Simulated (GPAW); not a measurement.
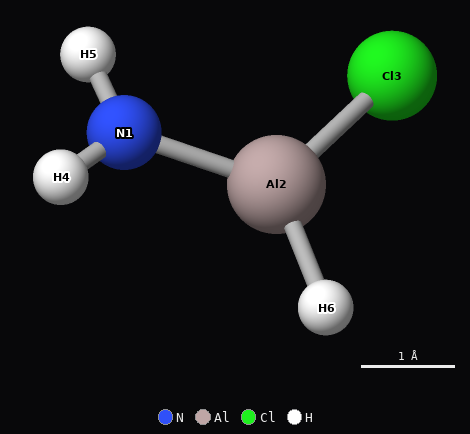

Figure 1. The structure (ball-and-stick view, seen at a tilt; atoms are numbered from 1 in the order of the input). Sticks mark near contacts. Bond lengths as drawn: Al–Cl 2.10 Å, Al–H 1.57 Å, Al–N 1.76 Å and H–N 1.01 Å.

# Run report: AlNH$_{3}$Cl, property calculation

- system: AlNH$_{3}$Cl, SMILES [NH2][AlH][Cl]
- method: PBE/real-space grid, RKS, scalar-relativistic datasets (GPAW 26.7.0)

The geometry comes from this level: PBE0-D4/def2-TZVP.

### Input (run.py)
```python
import numpy as np
from ase.io import read
from ase.units import Debye
from gpaw import GPAW

# Geometry
atoms = read('gs.xyz')
atoms.center(vacuum=4.5)

# Calculator
calculator = GPAW(mode='fd', h=0.2, xc='PBE', maxiter=100, txt='-')
atoms.calc = calculator

energy = atoms.get_potential_energy()
print(f'Energy                  {energy:.5f} eV')
forces = atoms.get_forces()
print('Forces (eV/Ang)')
for symbol, f in zip(atoms.symbols, forces):
    print(f'{symbol:2} {f[0]:9.4f} {f[1]:9.4f} {f[2]:9.4f}')
dipole = atoms.get_dipole_moment() / Debye
print(f'Dipole: {np.linalg.norm(dipole):.3f} D')
homo, lumo = calculator.get_homo_lumo()
print(f'HOMO = {homo:.3f} eV')
print(f'LUMO: {lumo:.3f} eV')
print(f'Gap = {lumo - homo:.3f} eV')
```

### File gs.xyz
```
6

N     -0.631100     0.250900    -0.718800
Al     0.477600    -0.073800     0.603600
Cl     1.413500    -1.951500     0.645600
H     -1.134300     1.115000    -0.838800
H     -0.852600    -0.395100    -1.458900
H      0.769000     0.990400     1.721000
```

Hardware: 1 thread of Arm Neoverse V2, 24 GiB of memory available, shared host.

Run as:
```bash
python run.py
```

### Log
```
__  _  _
 | _ |_)|_||  |
 |__||  | ||/\| - 26.7.0

units:  Angstrom and eV
cores:  1
OpenMP: False

Versions:
  Python: 3.12.14
  ASE:    3.29.0
  Numpy:  2.5.5
  Scipy:  1.18.1
  Libxc:  7.0.0

        _gpaw.cpython-312-aarch64-linux-gnu.so

Input parameters:
  mode=FD(),
  h=0.2,
  maxiter=100,
  xc=XC(name='PBE')

Diagonalizing LCAO Hamiltonian
Converting LCAO to fd mode
        .---------------------------.
       /|                           |
      / |                           |
     /  |                           |
    /   |                           |
   /    |                           |
  /     |                           |
 *      |                           |
 |      |            H              |
 |      |                           |
 |      |           Al              |
 |      |       H    Cl             |
 |      |        N                  |
 |      |       H                   |
 |      |                           |
 |      .---------------------------.
 |     /                           /
 |    /                           /
 |   /                           /
 |  /                           /
 | /                           /
 |/                           /
 *---------------------------*

Atoms  # Å, Bohr magnetons
|   | symbol |        x |        y |        z |    initial magnetic moments |
|---|--------|----------|----------|----------|-----------------------------|
| 0 |      N | 5.003200 | 6.702400 | 5.240100 | ( 0.0000,  0.0000,  0.0000) |
| 1 |     Al | 6.111900 | 6.377700 | 6.562500 | ( 0.0000,  0.0000,  0.0000) |
| 2 |     Cl | 7.047800 | 4.500000 | 6.604500 | ( 0.0000,  0.0000,  0.0000) |
| 3 |      H | 4.500000 | 7.566500 | 5.120100 | ( 0.0000,  0.0000,  0.0000) |
| 4 |      H | 4.781700 | 6.056400 | 4.500000 | ( 0.0000,  0.0000,  0.0000) |
| 5 |      H | 6.403300 | 7.441900 | 7.679900 | ( 0.0000,  0.0000,  0.0000) |

Unit cell  # Å
| periodic |         x |         y |         z |   lengths |    angles |
|----------|-----------|-----------|-----------|-----------|-----------|
|       no | 11.547800 |  0.000000 |  0.000000 | 11.547800 | 90.000000 |
|       no |  0.000000 | 12.066500 |  0.000000 | 12.066500 | 90.000000 |
|       no |  0.000000 |  0.000000 | 12.179900 | 12.179900 | 90.000000 |

Number of symmetries: 1
Symmetry operations  # r_c * U_cc + t_c -> r_c
|   | kind |            matrix            |
|---|------|------------------------------|
| 0 |  E   |  1, 0, 0,  0, 1, 0,  0, 0, 1 |

BZ-sampling:
  Number of BZ points: 1
  Number of IBZ points: 1

  Monkhorst-Pack size: [1, 1, 1]
  Monkhorst-Pack shift: [0, 0, 0]

K-points  # in reciprocal-cell coordinates
|   |                                coordinates |     weight |
|---|--------------------------------------------|------------|
| 0 | (  0.00000000,   0.00000000,   0.00000000) | 1.00000000 |

Uniform wave function grid shape: (np.int64(55), np.int64(59), np.int64(59))
Spin-components: 1 (collinear spins)
Bands:           15
Projectors:      24
Spin-degeneracy: 2
Datatype:        float64

  Storage: CPU
  Wave functions: 22_974_600 bytes (22_974_600 per core)

Parallelization:
  kpt:    1
  domain: 1
  band:   1

Density:
  Valence electrons: 18.0
  Components: 1
  Grid points: [56 60 60]
  Charge: 0.0  # |e|

Potential:
  Grid points: [56 60 60]

species:
  N:
    name:    Nitrogen
    Z:       7.0
    valence: 5
    core:    2
    charge:  0.0  # [|e|]
    file:    N.PBE.gz
    compensation charges:
      type: gauss
      rc: 0.18  # [Å]
      lmax: 2
    cutoffs:
      filter: 1.11  # [Å]
      core: 0.96  # [Å]
    projectors
    | kind |    occ | energy [eV] | rcut [Å] |
    |------|--------|-------------|----------|
    |   2s |  2.000 |     -18.583 |    0.603 |
    |   2p |  3.000 |      -7.089 |    0.529 |
    |    s |        |       8.629 |    0.603 |
    |    p |        |      20.123 |    0.529 |
    |    d |        |       0.000 |    0.577 |

    Using partial waves for N as LCAO basis

  Al:
    name:    Aluminium
    Z:       13.0
    valence: 3
    core:    10
    charge:  0.0  # [|e|]
    file:    Al.PBE.gz
    compensation charges:
      type: gauss
      rc: 0.34  # [Å]
      lmax: 2
    cutoffs:
      filter: 1.91  # [Å]
      core: 2.36  # [Å]
    projectors
    | kind |    occ | energy [eV] | rcut [Å] |
    |------|--------|-------------|----------|
    |   3s |  2.000 |      -7.753 |    1.085 |
    |   3p |  1.000 |      -2.712 |    1.085 |
    |    s |        |      19.459 |    1.085 |
    |    p |        |      24.499 |    1.085 |
    |    d |        |       0.000 |    1.085 |

    Using partial waves for Al as LCAO basis

  Cl:
    name:    Chlorine
    Z:       17.0
    valence: 7
    core:    10
    charge:  0.0  # [|e|]
    file:    Cl.PBE.gz
    compensation charges:
      type: gauss
      rc: 0.25  # [Å]
      lmax: 2
    cutoffs:
      filter: 1.40  # [Å]
      core: 1.49  # [Å]
    projectors
    | kind |    occ | energy [eV] | rcut [Å] |
    |------|--------|-------------|----------|
    |   3s |  2.000 |     -20.689 |    0.794 |
    |   3p |  5.000 |      -8.594 |    0.794 |
    |    s |        |       6.523 |    0.794 |
    |    p |        |      18.617 |    0.794 |
    |    d |        |       0.000 |    0.794 |

    Using partial waves for Cl as LCAO basis

  H:
    name:    Hydrogen
    Z:       1.0
    valence: 1
    core:    0
    charge:  0.0  # [|e|]
    file:    H.PBE.gz
    compensation charges:
      type: gauss
      rc: 0.15  # [Å]
      lmax: 2
    cutoffs:
      filter: 0.85  # [Å]
      core: 0.53  # [Å]
    projectors
    | kind |    occ | energy [eV] | rcut [Å] |
    |------|--------|-------------|----------|
    |   1s |  1.000 |      -6.494 |    0.476 |
    |    s |        |      20.717 |    0.476 |
    |    p |        |       0.000 |    0.476 |

    Using partial waves for H as LCAO basis

Reference energy: -20677.564652  # eV

eigensolver:
  PPCG
  Converge bands: occupied
  niter=2

density mixing:
  MSR1-Mixer
  Pratt-step length: 0.05
  Maximum mixing coefficient: 0.75
  Old densities: 10
  SVD Regularization: 0.005
  Good broyden scale: 1.0
  Trust region scale: 1.0
  Backstep threshold: 4.0
  History deletion threshold: 6.0
  Fourier metric: weight=20.0, sigma=0.015

occupation numbers:
  # Zero width

FastPoissonSolver using
    Stencil: 6*3+1=19 point O(h^6) finite-difference Laplacian
    FFT axes: []
    FST axes: [np.int64(0), np.int64(1), np.int64(2)]

xc functional:
  name: PBE with 2 nearest neighbor stencil
interpolation: tri-quintic # 5. degree polynomial

Initialization done in: 1.206 s

convergence criteria:
- Maximum [total energy] change in last 3 cyles: 0.0005 eV / valence electron
- Maximum integral of absolute [dens]ity change: 0.0001 electrons / valence electron
- Maximum integral of absolute [eigenst]ate change: 4e-08 eV^2 / valence electron
maximum number of iterations: 100

SCF iterations
|iter     |     time |      energy | eigst |  dens |
|---------|----------|-------------|-------|-------|
|iter:   1| 00:00:02 |  -30.558322 | +0.93 |       |
|iter:   2| 00:00:03 |  -29.728960 | -0.14 | -0.64 |
|iter:   3| 00:00:04 |  -26.830002 | +0.28 | -0.68 |
|iter:   4| 00:00:04 |  -26.769258 | -0.18 | -1.23 |
|iter:   5| 00:00:05 |  -26.757221 | -1.36 | -1.54 |
|iter:   6| 00:00:06 |  -26.758203 | -2.20 | -2.19 |
|iter:   7| 00:00:07 |  -26.758340c| -3.17 | -2.65 |
|iter:   8| 00:00:08 |  -26.758378c| -3.86 | -3.06 |
|iter:   9| 00:00:09 |  -26.758380c| -4.60 | -3.80 |
|iter:  10| 00:00:09 |  -26.758381c| -5.27 | -4.13c|
|iter:  11| 00:00:10 |  -26.758381c| -5.93 | -4.71c|
|iter:  12| 00:00:11 |  -26.758381c| -6.58 | -5.10c|
|iter:  13| 00:00:12 |  -26.758381c| -7.19 | -5.60c|
|iter:  14| 00:00:13 |  -26.758381c| -7.49c| -5.96c|

Converged in 14 steps
SCF loop duration: 11.127 s (0.795 s/step)
Energy contributions relative to reference atoms: (reference = -20677.564652)

Energy contributions:
  Kinetic:          32.008697
  Coulomb:         -33.920071
  Zero:              0.824662
  External:          0.000000
  Xc:              -25.671669
  Entropy:           0.000000
  Spinorbit:         0.000000
  ----------------------------
  Free energy:     -26.758381
  Extrapolated:    -26.758381

dipole moment: (-0.284688, 0.285601, -0.203440)  # |e|*Ang

Fermi level: -3.917
Eigenvalues  # (at kpt = [0.000, 0.000, 0.000])
| band index |      eig [eV] | occ [0-2] |
|------------|---------------|-----------|
|          0 |       -20.802 |     2.000 |
|          1 |       -20.090 |     2.000 |
|          2 |       -12.048 |     2.000 |
|          3 |       -11.110 |     2.000 |
|          4 |        -9.291 |     2.000 |
|          5 |        -8.264 |     2.000 |
|          6 |        -7.999 |     2.000 |
|          7 |        -7.550 |     2.000 |
|          8 |        -6.488 |     2.000 |
|          9 |        -1.347 |     0.000 |
|         10 |        -1.078 |     0.000 |
|         11 |        -0.288 |     0.000 |
|         12 |         0.505 |     0.000 |
|         13 |         0.616 |     0.000 |
|         14 |         1.057 |     0.000 |

Gap: 5.140 eV
Transition (v -> c):
  (s=0, k=0, n=8, [0.00, 0.00, 0.00]) -> (s=0, k=0, n=9, [0.00, 0.00, 0.00])
No difference between direct/indirect transitions
vacuum-level: 0.000  # V
Energy                  -26.75838 eV

Forces  # eV/Ang
|        x |        y |        z |
|----------|----------|----------|
| -0.26618 | -0.09879 |  0.23668 |  # N    0
|  0.12470 |  0.08785 |  0.22894 |  # Al   1
|  0.15461 | -0.22804 |  0.00773 |  # Cl   2
| -0.20118 |  0.27958 | -0.03700 |  # H    3
| -0.06797 | -0.21103 | -0.25417 |  # H    4
|  0.03280 |  0.08651 |  0.07635 |  # H    5

Force computation time: 0.042  # s
Forces (eV/Ang)
N    -0.2662   -0.0988    0.2367
Al    0.1247    0.0879    0.2289
Cl    0.1546   -0.2280    0.0077
H    -0.2012    0.2796   -0.0370
H    -0.0680   -0.2110   -0.2542
H     0.0328    0.0865    0.0764
Dipole: 2.169 D
HOMO = -6.488 eV
LUMO: -1.347 eV
Gap = 5.140 eV
```

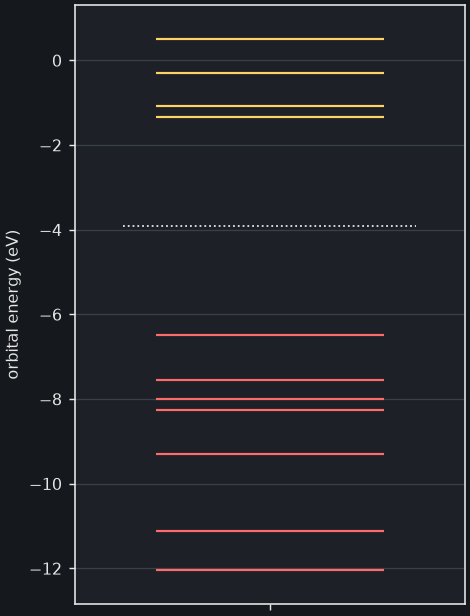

Figure 2. Orbital energies near the frontier; the dotted line parts filled from empty levels, and levels within 0.02 eV of each other stand side by side. Highest filled −6.49 eV, lowest empty −1.35 eV, 5.14 eV apart.

### Results in brief

- outcome: converged
- energy relative to the program's reference atoms: −26.7584 eV
- largest force: 0.370 eV/Å
- HOMO: −6.49 eV
- LUMO: −1.35 eV
- dipole moment: 2.17 D
- wall time: 13 s
- peak memory: 0.54 GiB
